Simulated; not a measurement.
**How much does Nb in Ru(0001), 2x2 scatter?**

Aim: the resistance that Nb in Ru(0001), 2x2 adds to the host.

Program: an electronic-structure code. Level of theory: plane-wave DFT, PBE, PAW files; ballistic transport by layer matching (Landauer), zero bias; PAW set soft_1, in the first sound run; inputs show where later runs differ. Results are calculated unless marked as measured.

## (1) Starting point

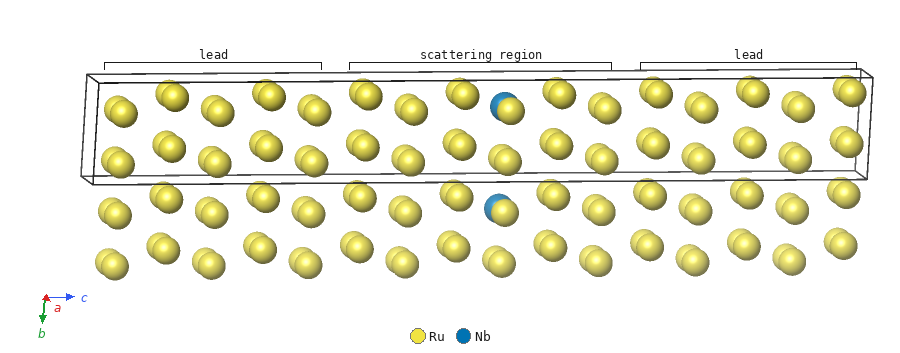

Start, viewed from the side, with the c axis across the page; ruthenium yellow, niobium blue. 1×2×1 cells are drawn.

The cell holds 64 atoms: 63 Ru and 1 Nb. Cell: a = 5.412 Å, b = 5.412 Å, c = 34.255 Å, α = 90.0°, β = 90.0°, γ = 120.0°. It derives from Ru. Regions: lead, 40 atoms (40 Ru); scattering region, 24 atoms (23 Ru and 1 Nb). The structure is stacked along c, and the current runs across the ab planes.

## (2) Transmission at ideal sites

The defect sits in one plane of the supercell, all atoms on ideal sites; the layers about the cell's end are the lead. The mesh across the current, 12×12, is finer than the density's, because channels open and close sharply across the zone. Energies from -0.1 to 0.1 eV in steps of 0.05 eV are too few for the program's thermal sum, so it prints no conductance; for a metal the transmission near the Fermi level serves, at a fraction of the cost.

File input.yaml:

```yaml
crystal:
  lattice:
    - [5.4116, 0.0, 0.0]
    - [-2.7058, 4.6865830751, 0.0]
    - [0.0, 0.0, 34.2552]
  atoms:
    - { symbol: Ru, position: [0.1666666667, 0.3333333333, 0.03125] }
    - { symbol: Ru, position: [0.1666666667, 0.8333333333, 0.03125] }
    - { symbol: Ru, position: [0.6666666667, 0.3333333333, 0.03125] }
    - { symbol: Ru, position: [0.6666666667, 0.8333333333, 0.03125] }
    - { symbol: Ru, position: [0.3333333333, 0.1666666667, 0.09375] }
    - { symbol: Ru, position: [0.3333333333, 0.6666666667, 0.09375] }
    - { symbol: Ru, position: [0.8333333333, 0.1666666667, 0.09375] }
    - { symbol: Ru, position: [0.8333333333, 0.6666666667, 0.09375] }
    - { symbol: Ru, position: [0.1666666667, 0.3333333333, 0.15625] }
    - { symbol: Ru, position: [0.1666666667, 0.8333333333, 0.15625] }
    - { symbol: Ru, position: [0.6666666667, 0.3333333333, 0.15625] }
    - { symbol: Ru, position: [0.6666666667, 0.8333333333, 0.15625] }
    - { symbol: Ru, position: [0.3333333333, 0.1666666667, 0.21875] }
    - { symbol: Ru, position: [0.3333333333, 0.6666666667, 0.21875] }
    - { symbol: Ru, position: [0.8333333333, 0.1666666667, 0.21875] }
    - { symbol: Ru, position: [0.8333333333, 0.6666666667, 0.21875] }
    - { symbol: Ru, position: [0.1666666667, 0.3333333333, 0.28125] }
    - { symbol: Ru, position: [0.1666666667, 0.8333333333, 0.28125] }
    - { symbol: Ru, position: [0.6666666667, 0.3333333333, 0.28125] }
    - { symbol: Ru, position: [0.6666666667, 0.8333333333, 0.28125] }
    - { symbol: Ru, position: [0.3333333333, 0.1666666667, 0.34375] }
    - { symbol: Ru, position: [0.3333333333, 0.6666666667, 0.34375] }
    - { symbol: Ru, position: [0.8333333333, 0.1666666667, 0.34375] }
    - { symbol: Ru, position: [0.8333333333, 0.6666666667, 0.34375] }
    - { symbol: Ru, position: [0.1666666667, 0.3333333333, 0.40625] }
    - { symbol: Ru, position: [0.1666666667, 0.8333333333, 0.40625] }
    - { symbol: Ru, position: [0.6666666667, 0.3333333333, 0.40625] }
    - { symbol: Ru, position: [0.6666666667, 0.8333333333, 0.40625] }
    - { symbol: Ru, position: [0.3333333333, 0.1666666667, 0.46875] }
    - { symbol: Ru, position: [0.3333333333, 0.6666666667, 0.46875] }
    - { symbol: Ru, position: [0.8333333333, 0.1666666667, 0.46875] }
    - { symbol: Ru, position: [0.8333333333, 0.6666666667, 0.46875] }
    - { symbol: Nb, position: [0.1666666667, 0.3333333333, 0.53125] }
    - { symbol: Ru, position: [0.1666666667, 0.8333333333, 0.53125] }
    - { symbol: Ru, position: [0.6666666667, 0.3333333333, 0.53125] }
    - { symbol: Ru, position: [0.6666666667, 0.8333333333, 0.53125] }
    - { symbol: Ru, position: [0.3333333333, 0.1666666667, 0.59375] }
    - { symbol: Ru, position: [0.3333333333, 0.6666666667, 0.59375] }
    - { symbol: Ru, position: [0.8333333333, 0.1666666667, 0.59375] }
    - { symbol: Ru, position: [0.8333333333, 0.6666666667, 0.59375] }
    - { symbol: Ru, position: [0.1666666667, 0.3333333333, 0.65625] }
    - { symbol: Ru, position: [0.1666666667, 0.8333333333, 0.65625] }
    - { symbol: Ru, position: [0.6666666667, 0.3333333333, 0.65625] }
    - { symbol: Ru, position: [0.6666666667, 0.8333333333, 0.65625] }
    - { symbol: Ru, position: [0.3333333333, 0.1666666667, 0.71875] }
    - { symbol: Ru, position: [0.3333333333, 0.6666666667, 0.71875] }
    - { symbol: Ru, position: [0.8333333333, 0.1666666667, 0.71875] }
    - { symbol: Ru, position: [0.8333333333, 0.6666666667, 0.71875] }
    - { symbol: Ru, position: [0.1666666667, 0.3333333333, 0.78125] }
    - { symbol: Ru, position: [0.1666666667, 0.8333333333, 0.78125] }
    - { symbol: Ru, position: [0.6666666667, 0.3333333333, 0.78125] }
    - { symbol: Ru, position: [0.6666666667, 0.8333333333, 0.78125] }
    - { symbol: Ru, position: [0.3333333333, 0.1666666667, 0.84375] }
    - { symbol: Ru, position: [0.3333333333, 0.6666666667, 0.84375] }
    - { symbol: Ru, position: [0.8333333333, 0.1666666667, 0.84375] }
    - { symbol: Ru, position: [0.8333333333, 0.6666666667, 0.84375] }
    - { symbol: Ru, position: [0.1666666667, 0.3333333333, 0.90625] }
    - { symbol: Ru, position: [0.1666666667, 0.8333333333, 0.90625] }
    - { symbol: Ru, position: [0.6666666667, 0.3333333333, 0.90625] }
    - { symbol: Ru, position: [0.6666666667, 0.8333333333, 0.90625] }
    - { symbol: Ru, position: [0.3333333333, 0.1666666667, 0.96875] }
    - { symbol: Ru, position: [0.3333333333, 0.6666666667, 0.96875] }
    - { symbol: Ru, position: [0.8333333333, 0.1666666667, 0.96875] }
    - { symbol: Ru, position: [0.8333333333, 0.6666666667, 0.96875] }
kpoints:
  mp_grid: { grid: [5, 5, 1] }
hamiltonian:
  xc: pbe
  pseudopotentials: { kind: paw, paw: { folder: soft_1 } }
scf:
  occupations: { method: fermi_dirac, width: 0.1 }
output:
  transmission: { leads: [[0, 8]], kmesh: [12, 12], e_range: [-0.1, 0.1], de: 0.05 }
  write_potential: true
  write_density: true
  volumetric_format: npy
  elf: true
```

The run is started by

```sh
$ dft run input.yaml --threads 4 --pin off --max-ram 15360MiB --backend cpu --events-out ev --progress --plain --runs-dir out
```

Numbers of over 12 decimals in the logs are rounded to 6 here.

Log:

```text
Engine: dft, x86_64-unknown-linux-gnu
Pseudopotentials: kind: paw
Pseudopotential: Ru, paw, valence charge 16, recommended cutoff 420 eV (normal), soft_1/Ru.paw
Pseudopotential: Nb, paw, valence charge 13, recommended cutoff 420 eV (normal), soft_1/Nb.paw
Functional definition: PBE
  parameter kappa = 0.804
  parameter beta = 0.066725
  exchange = pbe_x(kappa = kappa, mu = beta*pi^2/3)
  correlation = pbe_c(beta = beta)
Crystal: 64 atoms, lattice volume = 868.777 Å³
Basis set: ecut = 420 eV, 16909 PW (Γ)
Bands: 613, of which v1, the nominal top of the filled ones, is band 511 counted from 1 (510 counted from 0)
Symmetry: 12 space group operations
Space group: P-6m2 (ITA 187), of the structure as read, at distance tolerance 9.5e-5 Å
k-points: 5 of 25 (time reversal used)
Non-local potential: Ru, projectors of the file, l = 0: 3, l = 1: 2, l = 2: 2, l = 3: 1
Non-local potential: Nb, projectors of the file, l = 0: 3, l = 1: 2, l = 2: 2, l = 3: 1
PAW form: soft (Blöchl's): semilocal exchange-correlation on the pseudo side does not see the compensation charge
PAW one-centre angular grid: Ru, 590 points (default); XC on 64 Gauss nodes
PAW one-centre angular grid: Nb, 590 points (default); XC on 64 Gauss nodes
Initial density: superposition of atomic densities (chi_scale 0.1, normalization cell, long waves of neutral atoms (reshape's long-wave potential 3.21 eV rms, cloud 3.10 Å wide))
Initial wavefunctions: pseudopotential atomic-orbital guess
Functional: x = pbe(κ = 0.804, μ = 0.219515), c = pbe(β = 0.066725)
SCF iter   1: F=—  HF=-374959.053601 eV  |F-HF|=—  |Δ(HF+E_count)|=         —  Δρ=1.31e-1  dr2=3.59e2  ethr=3.10e-3  ⟨swp⟩=5.0  Hψ=9986  notcnv=0
preconditioner: auto → Kerker (q_TF=auto, 2.803 Å⁻¹)  [metal: Δε(μ)=0.011 eV  Ē_g=5.253 eV  σ=0.100 eV  W_gap=0.03  n_scr=348 (ndim 8)  ℏωp=28.4 eV  f_vac=0.000  D(μ)=51.96/eV (n_scr^D=508)]
SCF iter   2: F=—  HF=-374923.648427 eV  |F-HF|=—  |Δ(HF+E_count)|=    3.54e1  Δρ=6.36e-2  dr2=1.23e2  ethr=3.10e-3  ⟨swp⟩=2.0  Hψ=5725  notcnv=0  defer=31
SCF iter   3: F=—  HF=-374913.437918 eV  |F-HF|=—  |Δ(HF+E_count)|=    1.02e1  Δρ=9.16e-3  dr2=8.48e0  ethr=3.10e-3  ⟨swp⟩=2.8  Hψ=4888  notcnv=0  defer=31
SCF iter   4: F=—  HF=-374913.372157 eV  |F-HF|=—  |Δ(HF+E_count)|=   6.58e-2  Δρ=1.69e-3  dr2=3.89e-1  ethr=8.31e-4  ⟨swp⟩=1.0  Hψ=3427  notcnv=0  defer=39
SCF iter   5: F=—  HF=-374913.369030 eV  |F-HF|=—  |Δ(HF+E_count)|=   3.13e-3  Δρ=5.94e-4  dr2=7.17e-2  ethr=3.81e-5  ⟨swp⟩=1.0  Hψ=3016  notcnv=0  defer=39
SCF iter   6: F=—  HF=-374913.368247 eV  |F-HF|=—  |Δ(HF+E_count)|=   7.83e-4  Δρ=1.78e-4  dr2=1.67e-3  ethr=7.02e-6  ⟨swp⟩=1.0  Hψ=3016  notcnv=0  defer=39
SCF iter   7: F=—  HF=-374913.368269 eV  |F-HF|=—  |Δ(HF+E_count)|=   2.20e-5  Δρ=4.26e-5  dr2=2.34e-4  ethr=1.63e-7  ⟨swp⟩=2.0  Hψ=3021  notcnv=0  defer=39
SCF iter   8: F=—  HF=-374913.368262 eV  |F-HF|=—  |Δ(HF+E_count)|=   6.70e-6  Δρ=9.32e-6  dr2=7.00e-6  ethr=2.29e-8  ⟨swp⟩=1.0  Hψ=3016  notcnv=0  defer=39
SCF iter   9: F=—  HF=-374913.370594 eV  |F-HF|=—  |Δ(HF+E_count)|=   2.33e-3  Δρ=2.92e-6  dr2=2.93e-6  ethr=6.86e-10  ⟨swp⟩=1.2  Hψ=3023  notcnv=0  defer=39
SCF iter  10: F=-374913.370594 eV  HF=-374913.370594 eV  |F-HF|=7.60e-8  |Δ(HF+E_count)|=   1.21e-8  Δρ=9.03e-7  dr2=7.81e-8  ethr=9.79e-12  ⟨swp⟩=7.4  Hψ=8010  notcnv=0
SCF 1 converged in 10 iterations: F = -374913.370594 eV  dr2 = 7.81e-8
  greatest PAW one-centre occupation: 1.000 electrons in one spin orbital (limit 2), on the Ru atom at site 35 (counted from 0), in its partial waves of l = 0
transmission: 120 of 1197 steps passed
transmission: 240 of 1197 steps passed
[...]
transmission: 1197 of 1197 steps passed
SCF converged after 10 iterations
Free energy (F): -374913.370594 eV
Harris-Foulkes:  -374913.370594 eV  (|F-HF|=7.60e-8)
Internal energy: -374911.370436 eV  (E = F + TS)
E sigma→0 (E₀):  -374912.370515 eV
Entropy (-TS):   -2.000159 eV (-31.252 meV/atom)
Fermi energy:    23.376198 eV
--- Per-component energies (eV) ---
  E_band       = -3508.148417
  E_kinetic    = 29395.447605
  E_local      = -80718.968926  (includes V_loc(G=0)·N_el)
  E_nonlocal   = 26083.895944
  E_hartree    = 26818.194583
  E_xc         = -10890.884249
  E_vxc        = -13765.122636  (∫ρ·V_xc dr)
  E_paw        = -223678.436104  (= ΣΔE_a)
  E_vpaw       = -18139.825524  (= ΣTr[D̂ρ^β])
  E_aug_tail   = 0.039418  (compensation charges beyond the density's cutoff)
  E_ewald      = -141920.658707
  E_smearing   = -2.000159  (= −TS)
  E_closure    = -0.000000  (closes the sum)
  Σ components = -374913.370594   (vs F -374913.370594, Δ=0.00e0)
--- Band table (eV; the first three rows and the last of 5) ---
  k-point 0: bands = [... 507 lower, 24.1546, 24.1698, 24.1698, 24.1855, 24.2248, 24.2248, 24.2640, 24.3177, ... 98 higher]
  k-point 1: bands = [... 507 lower, 23.5960, 23.6143, 23.8722, 23.8825, 23.9221, 23.9312, 23.9404, 23.9405, ... 98 higher]
  k-point 2: bands = [... 507 lower, 23.0939, 23.1171, 23.1265, 23.1700, 23.2237, 23.2793, 23.2999, 23.4207, ... 98 higher]
  k-point 4: bands = [... 507 lower, 23.0209, 23.0293, 23.0413, 23.0945, 23.0954, 23.1820, 23.3721, 23.3839, ... 98 higher]
--- Transmission ---
  basis      : 223 plane waves across, 63 finite elements along
  points     : 19, standing for a mesh of 12 x 12
  energies   : 5 from -0.100000 to 0.100000 eV about the Fermi level, 0.050000 eV apart; the leads are filled to 0.000000 eV, and channels, transmission and decay are at 0.000000 eV
  crystal 0  : Ru8, at the sites [0, 8], period 4.2819 Å, over 32.11 Å; its Hamiltonian steps by up to 1.9 meV
    offset         : up to 0.0000 Å between an atom of the period and one for which it stands
    channels       : 5.930556e0 a spin
    conductance    : none, the energies end too early or step too widely for 300 K: set another output.transmission.e_range or a lower de, or, where they end at an eighth of basis.ecutwfc, a higher one
  junction   : crystal 0 to crystal 0, 1.44 to 31.42 Å
    transmission   : 4.364729e0 a spin
    conductance    : none, the energies end too early or step too widely for 300 K: set another output.transmission.e_range or a lower de, or, where they end at an eighth of basis.ecutwfc, a higher one
```

Elapsed: 4 min, on 4 threads of Intel Xeon Platinum 8488C (Sapphire Rapids), shared host; peak memory 8.2 GiB.

In the SCF lines HF is the Harris–Foulkes energy and dr2 the Hartree energy of the density residual, in eV; the loop may stop once dr2 is under the threshold and the program's other checks hold. Hψ counts applications of the Hamiltonian.

This run has no spin polarisation although its electron count is odd.

Numbers from this step:

* free energy: -374913.3706 eV
* energy at zero smearing: -374912.3705 eV
* Fermi energy: 23.38 eV
* cell area: 25.36 Å²
* transmission per spin nearest the Fermi level: 4.365
* open channels per spin nearest the Fermi level: 5.931
* step of the lead's potential: 1.9 meV

Per spin. Transmission, zone mean against energy, zero at the Fermi level:

| energy (eV) | transmission, zone mean |
| --- | --- |
| -0.1000 | 4.51 |
| -0.0500 | 4.46 |
| 0.0000 | 4.36 |
| 0.0500 | 4.28 |
| 0.1000 | 4.16 |

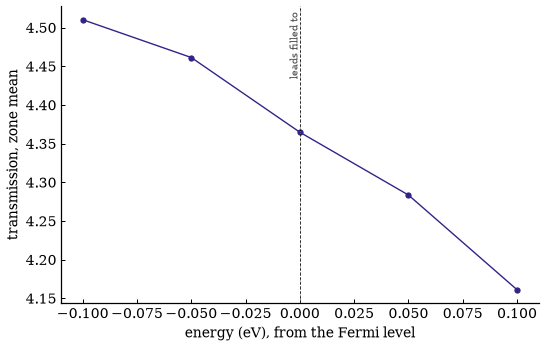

Transmission, zone mean against energy.

Per spin. Open channels, zone mean, lead against energy, zero at the Fermi level:

| energy (eV) | open channels, zone mean, lead |
| --- | --- |
| -0.1000 | 5.64 |
| -0.0500 | 6.01 |
| 0.0000 | 5.93 |
| 0.0500 | 5.81 |
| 0.1000 | 5.22 |

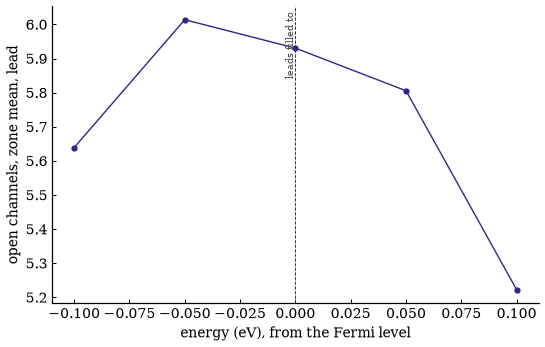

Open channels, zone mean, lead, plotted against energy.

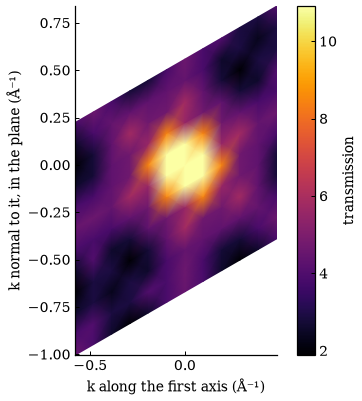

Transmission over k1 and k2. At 0.0000 eV from the Fermi level.

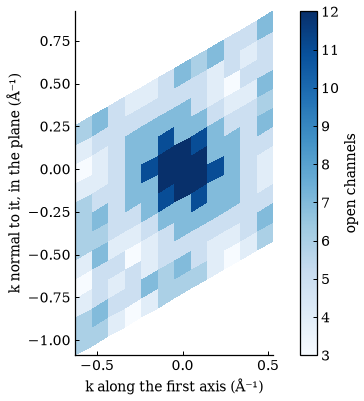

Open channels over k1 and k2. At 0.0000 eV from the Fermi level.

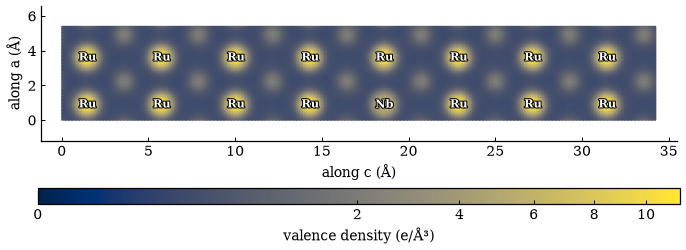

Valence density in the ca plane at fractional y = 0.333, with atoms of Ru and Nb within 0.2 Å of it. It is the smooth field of the valence electrons, not physical close to the nuclei. The colour scale is stretched toward low values.

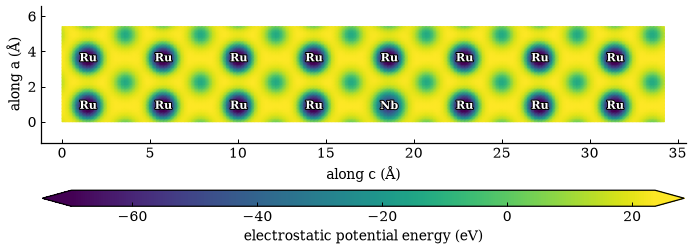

Electrostatic potential energy in the ca plane at fractional y = 0.333, with atoms of Ru and Nb within 0.2 Å of it. With pseudopotentials it is smooth inside the atoms' cores, unlike the true potential.

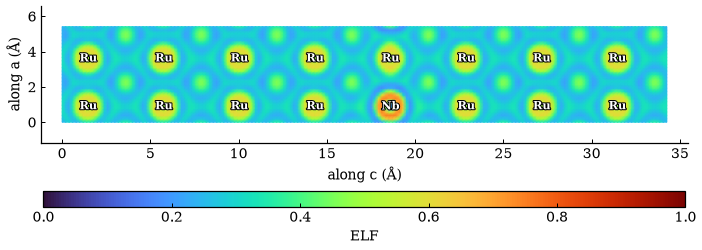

ELF in the ca plane at fractional y = 0.333, with atoms of Ru and Nb within 0.2 Å of it. It is the smooth field of the valence electrons, not physical close to the nuclei.

Over the solved energies the transmission per spin lies between 4.16 and 4.51, out of 5.72 channels of the lead on average (up to 6.01).

## (3) Resistance at ideal sites

This step: plane-wave DFT, PBE, PAW files; ballistic transport by layer matching (Landauer), zero bias; area resistance of the defect plane and resistivity an atomic per cent; PAW set soft_1.

This step gave:

```yaml
area_resistance: 0.1958 fΩ m²
t_over_the_leads_mean_channel_count: 0.7386
resistivity_per_at_scaled_from_this_dense_plane_with_the_factor_3_over_4_for_isotropic_scattering: 2.744 µΩ cm
```

Averaged over the energies near the Fermi level, 73.9 % of the channels pass, which makes 0.196 fΩ m².

By hand, with T and the leads' channels N averaged over the energies near the Fermi level: RA = A (h/2e²)(1/T − 1/N) = 25.36×10⁻²⁰ m² × 12 906 Ω × (1/4.370 − 1/5.917) = 0.196 fΩ m². Per atomic per cent: RA × A / V_atom × 0.01 × 3/4 = 2.74 µΩ cm, with the host's V_atom = 13.57 Å³.

[end of part 1 of 3]

[Logs are printed without paths, hosts, clocks, repeated set-up lines and the standing remarks that a program may print on its own settings, such as how far it seeks lower states.]

[Hosts, paths, dates, database ids (printed as entryN), source tags and the programs' standing remarks are cut or masked in the printed files.]
